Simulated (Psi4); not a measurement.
Single-point calculation of C2H2Cl2Si

- system: C2H2Cl2Si, SMILES C#C[SiH](Cl)Cl
- method: HF/cc-pVQZ-DK, RHF, sfX2C (Psi4 1.11)

The geometry comes from this level: PBE0-D4/def2-TZVP.

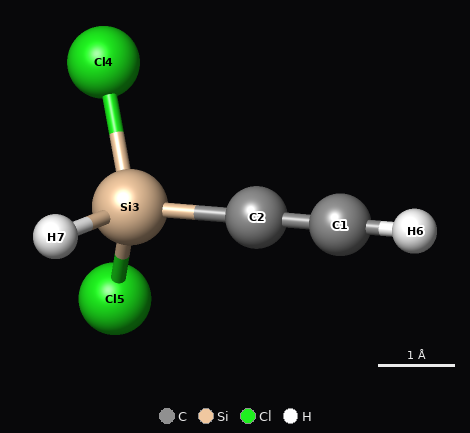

*The input geometry (ball-and-stick view, seen at a tilt; atoms are numbered from 1 in the order of the input).*

### The input (c2h2cl2si.py)
```python
import psi4

psi4.set_memory(1600000000)
psi4.set_num_threads(1)
psi4.core.set_output_file('run.log', False)

molecule = psi4.geometry("""
C      0.222100    -0.669300     1.881600
C      0.127700    -0.285200     0.743200
Si     0.012700     0.282700    -0.968900
Cl    -1.510600    -0.698400    -1.899200
Cl    -0.353700     2.286200    -0.986900
H      0.302500    -1.008200     2.889500
H      1.260700     0.024000    -1.705100
symmetry c1
""")

psi4.set_options({
    'basis': 'cc-pVQZ-DK',
    'puream': True,
    'scf_type': 'df',
    'relativistic': 'x2c',
})

E = psi4.energy("hf")
print('E =', round(E, 9))
```

Run on 1 thread of Intel Xeon @ 2.50GHz (Skylake/Cascade Lake), 16 GiB of memory available, shared host.

Launch command:
```bash
python c2h2cl2si.py
```

### Log
```
Relativistic analytic gradients are not implemented yet, re-routing to finite differences.

   => Loading Basis Set <=

    Name: CC-PVQZ-DK
    Role: ORBITAL
    Keyword: BASIS

         ---------------------------------------------------------
                                   SCF
                              RHF Reference
                        1 Threads,   1525 MiB Core
         ---------------------------------------------------------

  ==> Geometry <==

    Molecular point group: c1
    Full point group: C1

    Geometry (in Angstrom), charge = 0, multiplicity = 1:

       Center              X                  Y                   Z               Mass
    ------------   -----------------  -----------------  -----------------  -----------------
         C            0.698691290378    -1.080714540623     2.650896901181    12.000000000000
         C            0.604291290378    -0.696614540623     1.512496901181    12.000000000000
         SI           0.489291290378    -0.128714540623    -0.199603098819    27.976926534650
         CL          -1.034008709622    -1.109814540623    -1.129903098819    34.968852682000
         CL           0.122891290378     1.874785459377    -0.217603098819    34.968852682000
         H            0.779091290378    -1.419614540623     3.658796901181     1.007825032230
         H            1.737291290378    -0.387414540623    -0.935803098819     1.007825032230

  Running in c1 symmetry.

  Rotational constants: A =      0.08028  B =      0.07432  C =      0.04170 [cm^-1]
  Rotational constants: A =   2406.77855  B =   2227.93725  C =   1250.13458 [MHz]
  Nuclear repulsion =  308.263201567225224

  Charge       = 0
  Multiplicity = 1
  Electrons    = 62
  Nalpha       = 31
  Nbeta        = 31

  ==> Algorithm <==

  SCF Algorithm Type is DF.
  DIIS enabled.
  MOM disabled.
  Fractional occupation disabled.
  Guess Type is SAD.
  Energy threshold   = 1.00e-06
  Density threshold  = 1.00e-06
  Integral threshold = 1.00e-12

  ==> Primary Basis <==

  Basis Set: CC-PVQZ-DK
    Blend: CC-PVQZ-DK
    Number of shells: 101
    Number of basis functions: 347
    Number of Cartesian functions: 432
    Spherical Harmonics?: true
    Max angular momentum: 4

   => Loading Basis Set <=

    Name: (CC-PVQZ-DK AUX)
    Role: JKFIT
    Keyword: DF_BASIS_SCF

   => Loading Basis Set <=

    Name: (CC-PVQZ-DK AUX)
    Role: DECON
    Keyword: BASIS_RELATIVISTIC

  ==> Integral Setup <==

  DFHelper Memory: AOs need 0.498 GiB; user supplied 1.118 GiB.
  SCF_SUBTYPE=INCORE selected. In-core MEM_DF algorithm will be used.
  Using in-core AOs.

  ==> MemDFJK: Density-Fitted J/K Matrices <==

    J tasked:                   Yes
    K tasked:                   Yes
    wK tasked:                   No
    Memory [MiB]:              1144
    Algorithm:                 Core
    Schwarz Cutoff:           1E-12
    Mask sparsity (%):       8.0874
    Fitting Condition:        1E-10

   => Auxiliary Basis Set <=

  Basis Set: (CC-PVQZ-DK AUX)
    Blend: DEF2-UNIVERSAL-JKFIT
    Number of shells: 176
    Number of basis functions: 570
    Number of Cartesian functions: 683
    Spherical Harmonics?: true
    Max angular momentum: 4

 OEINTS: Using relativistic (X2C) overlap, kinetic, and potential integrals.
         ------------------------------------------------------------
         Spin-Free X2C Integrals at the One-Electron Level (SFX2C-1e)
         ------------------------------------------------------------

  ==> X2C Options <==

    Computational Basis: CC-PVQZ-DK
    X2C Basis: (CC-PVQZ-DK AUX)
    The X2C Hamiltonian will be computed in the X2C Basis

    Comparing only 347 out of 461 elements of H_Dirac

    The 1-norm of |H_X2C - H_Dirac| is: 202.915969208031

    WARNING: The X2C and Dirac Hamiltonians have substatially different eigenvalues!
             This is probably caused by the recontraction of the basis set.

  Minimum eigenvalue in the overlap matrix is 1.0734414696E-05.
  Reciprocal condition number of the overlap matrix is 1.5743816477E-06.
    Using symmetric orthogonalization.

  ==> Pre-Iterations <==

  SCF Guess: Superposition of Atomic Densities via on-the-fly atomic UHF (no occupation information).

   -------------------------
    Irrep   Nso     Nmo
   -------------------------
     A        347     347
   -------------------------
    Total     347     347
   -------------------------

  ==> Iterations <==

                           Total Energy        Delta E     RMS |[F,P]|

   @DF-RHF iter SAD: -1287.60288449703239   -1.28760e+03   0.00000e+00
   @DF-RHF iter   1: -1288.36286520955150   -7.59981e-01   1.12160e-03 ADIIS/DIIS
   @DF-RHF iter   2: -1288.42685479440820   -6.39896e-02   4.19115e-04 ADIIS/DIIS
   @DF-RHF iter   3: -1288.43751415612223   -1.06594e-02   8.21172e-05 DIIS
   @DF-RHF iter   4: -1288.43820052460592   -6.86368e-04   3.17809e-05 DIIS
   @DF-RHF iter   5: -1288.43828542538586   -8.49008e-05   1.18841e-05 DIIS
   @DF-RHF iter   6: -1288.43829736415591   -1.19388e-05   3.20869e-06 DIIS
   @DF-RHF iter   7: -1288.43829882897512   -1.46482e-06   8.94294e-07 DIIS
   @DF-RHF iter   8: -1288.43829896801549   -1.39040e-07   2.80889e-07 DIIS
  Energy and wave function converged.

  ==> Post-Iterations <==

    Orbital Energies [Eh]
    ---------------------

    Doubly Occupied:

       1A   -105.214701     2A   -105.214698     3A    -69.038402
       4A    -11.271698     5A    -11.241815     6A    -10.634849
       7A    -10.634843     8A     -8.036342     9A     -8.036338
      10A     -8.035177    11A     -8.035173    12A     -8.035153
      13A     -8.035149    14A     -6.240199    15A     -4.320370
      16A     -4.319833    17A     -4.318944    18A     -1.134707
      19A     -1.104964    20A     -1.047505    21A     -0.791577
      22A     -0.724511    23A     -0.604496    24A     -0.565157
      25A     -0.560944    26A     -0.492745    27A     -0.484725
      28A     -0.467287    29A     -0.466200    30A     -0.426339
      31A     -0.424289

    Virtual:

      32A      0.097243    33A      0.098012    34A      0.118241
      35A      0.135225    36A      0.147578    37A      0.154942
      38A      0.159173    39A      0.194635    40A      0.210198
      41A      0.234572    42A      0.239068    43A      0.261604
      44A      0.284735    45A      0.297363    46A      0.318858
      47A      0.328859    48A      0.339470    49A      0.352499
      50A      0.360428    51A      0.373742    52A      0.396855
      53A      0.401893    54A      0.424459    55A      0.433251
      56A      0.450073    57A      0.462716    58A      0.468098
      59A      0.472710    60A      0.492344    61A      0.527490
      62A      0.543438    63A      0.558640    64A      0.568556
      65A      0.579118    66A      0.593321    67A      0.637641
      68A      0.651223    69A      0.680842    70A      0.685899
      71A      0.700490    72A      0.707952    73A      0.717030
      74A      0.738235    75A      0.749620    76A      0.764928
      77A      0.780377    78A      0.799052    79A      0.800226
      80A      0.829323    81A      0.850166    82A      0.858347
      83A      0.893864    84A      0.903233    85A      0.946769
      86A      0.977680    87A      0.988999    88A      1.012655
      89A      1.032071    90A      1.049342    91A      1.052316
      92A      1.055235    93A      1.106017    94A      1.110017
      95A      1.121276    96A      1.144743    97A      1.160258
      98A      1.162920    99A      1.183748   100A      1.210786
     101A      1.260024   102A      1.287545   103A      1.302039
     104A      1.336569   105A      1.363462   106A      1.405126
     107A      1.464495   108A      1.512983   109A      1.523825
     110A      1.526669   111A      1.541306   112A      1.561290
     113A      1.564260   114A      1.586582   115A      1.589413
     116A      1.602191   117A      1.607101   118A      1.612604
     119A      1.616843   120A      1.621289   121A      1.638464
     122A      1.658590   123A      1.667849   124A      1.674029
     125A      1.724610   126A      1.727403   127A      1.752660
     128A      1.762300   129A      1.762486   130A      1.772573
     131A      1.778299   132A      1.799258   133A      1.819311
     134A      1.845040   135A      1.848355   136A      1.914884
     137A      1.926356   138A      1.926663   139A      1.946135
     140A      1.979542   141A      1.991317   142A      2.019303
     143A      2.027676   144A      2.039335   145A      2.059638
     146A      2.085188   147A      2.089557   148A      2.128678
     149A      2.136777   150A      2.142197   151A      2.164424
     152A      2.185045   153A      2.221171   154A      2.227556
     155A      2.231541   156A      2.277071   157A      2.302873
     158A      2.321569   159A      2.333637   160A      2.347799
     161A      2.371433   162A      2.375039   163A      2.377212
     164A      2.424393   165A      2.437021   166A      2.474063
     167A      2.501516   168A      2.506444   169A      2.525627
     170A      2.560517   171A      2.563627   172A      2.582952
     173A      2.624917   174A      2.651675   175A      2.661582
     176A      2.683793   177A      2.697019   178A      2.722130
     179A      2.734387   180A      2.769357   181A      2.832954
     182A      2.843107   183A      2.891357   184A      2.934388
     185A      2.953804   186A      2.975830   187A      2.978556
     188A      3.007228   189A      3.008258   190A      3.038001
     191A      3.071726   192A      3.112108   193A      3.136804
     194A      3.195786   195A      3.215349   196A      3.390253
     197A      3.407377   198A      3.466889   199A      3.480037
     200A      3.506193   201A      3.526197   202A      3.667366
     203A      3.754392   204A      3.802983   205A      3.949766
     206A      3.952145   207A      3.953296   208A      3.956779
     209A      3.957650   210A      3.981865   211A      3.993199
     212A      4.007102   213A      4.041224   214A      4.042689
     215A      4.045890   216A      4.079991   217A      4.111436
     218A      4.123895   219A      4.138039   220A      4.152230
     221A      4.163175   222A      4.168030   223A      4.174945
     224A      4.184272   225A      4.185930   226A      4.201880
     227A      4.227296   228A      4.233763   229A      4.250415
     230A      4.265163   231A      4.300938   232A      4.340891
     233A      4.352153   234A      4.361290   235A      4.378211
     236A      4.476861   237A      4.490230   238A      4.515843
     239A      4.532502   240A      4.583725   241A      4.587162
     242A      4.623408   243A      4.638980   244A      4.646841
     245A      4.668307   246A      4.685925   247A      4.808127
     248A      4.853975   249A      4.862089   250A      4.874979
     251A      4.910919   252A      4.916555   253A      4.939985
     254A      4.961908   255A      4.969035   256A      4.974694
     257A      4.987064   258A      5.342791   259A      5.343709
     260A      5.533223   261A      5.545139   262A      5.621058
     263A      5.659205   264A      5.668401   265A      5.806728
     266A      5.815908   267A      5.931199   268A      5.938568
     269A      5.942947   270A      5.955241   271A      6.083993
     272A      6.089702   273A      6.127753   274A      6.158167
     275A      6.166287   276A      6.188977   277A      6.210237
     278A      6.224278   279A      6.227152   280A      6.236906
     281A      6.246405   282A      6.258782   283A      6.297543
     284A      6.312550   285A      6.317187   286A      6.414358
     287A      6.416369   288A      6.426414   289A      6.447986
     290A      6.454564   291A      6.498296   292A      6.541945
     293A      6.554930   294A      6.589282   295A      6.625637
     296A      6.637477   297A      6.708271   298A      6.736428
     299A      6.792486   300A      6.806047   301A      6.809002
     302A      6.924897   303A      7.002207   304A      7.244621
     305A      7.457962   306A      7.513810   307A      7.537640
     308A      7.538378   309A      7.545545   310A      7.658803
     311A      7.861097   312A      7.926528   313A      7.961057
     314A      8.078078   315A      8.133275   316A      8.148378
     317A      8.160675   318A      8.168256   319A      8.220243
     320A      8.298149   321A      8.347889   322A      8.415055
     323A      8.512596   324A      8.513271   325A      8.881297
     326A      8.887768   327A      8.924813   328A      8.971010
     329A      9.020775   330A      9.051978   331A      9.070626
     332A      9.194513   333A      9.330284   334A      9.415553
     335A      9.696677   336A     10.138080   337A     10.148285
     338A     10.957281   339A     11.446557   340A     11.712605
     341A     11.713573   342A     13.271140   343A     13.624389
     344A     23.469735   345A     23.576572   346A     23.796599
     347A     26.499244

    Final Occupation by Irrep:
              A
    DOCC [    31 ]
    NA   [    31 ]
    NB   [    31 ]

  @DF-RHF Final Energy: -1288.43829896801549

   => Energetics <=

    Nuclear Repulsion Energy =            308.2632015672252237
    One-Electron Energy =               -2393.4846155356262898
    Two-Electron Energy =                 796.7831150003856919
    Total Energy =                      -1288.4382989680152605

Computation Completed

Properties will be evaluated at   0.000000,   0.000000,   0.000000 [a0]

Properties computed using the SCF density matrix

 Multipole Moments:

 ------------------------------------------------------------------------------------
     Multipole            Electronic (a.u.)      Nuclear  (a.u.)        Total (a.u.)
 ------------------------------------------------------------------------------------

 L = 1.  Multiply by 2.5417464519 to convert [e a0] to [Debye]
 Dipole X            :         -2.7778354            3.2037661            0.4259307
 Dipole Y            :          2.0537476           -2.3971205           -0.3433729
 Dipole Z            :         -3.1981720            3.7819238            0.5837517
 Magnitude           :                                                    0.8000550

 ------------------------------------------------------------------------------------

	total time  =         11 seconds =       0.18 minutes
```

### Standard output
```
E = -1288.438298968
```

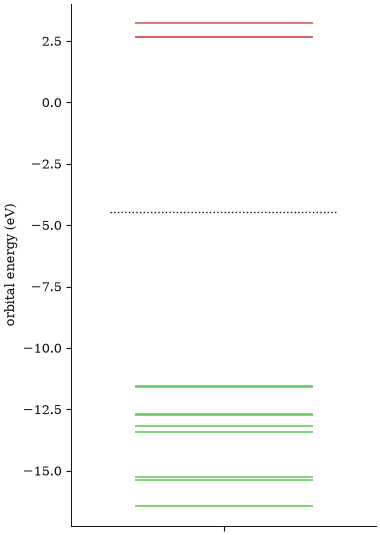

*Orbital energies near the frontier; the dotted line parts filled from empty levels, and levels within 0.02 eV of each other stand side by side.*

Highest filled −11.55 eV, lowest empty 2.65 eV, 14.20 eV apart.

### Key numbers

| quantity | value |
| --- | --- |
| outcome | converged |
| total energy | −1288.438299 hartree |
| basis functions | 347 |
| HOMO | −11.55 eV |
| LUMO | 2.65 eV |
| dipole moment | 2.03 D |
| wall time | 13 s |
| peak memory | 0.95 GiB |
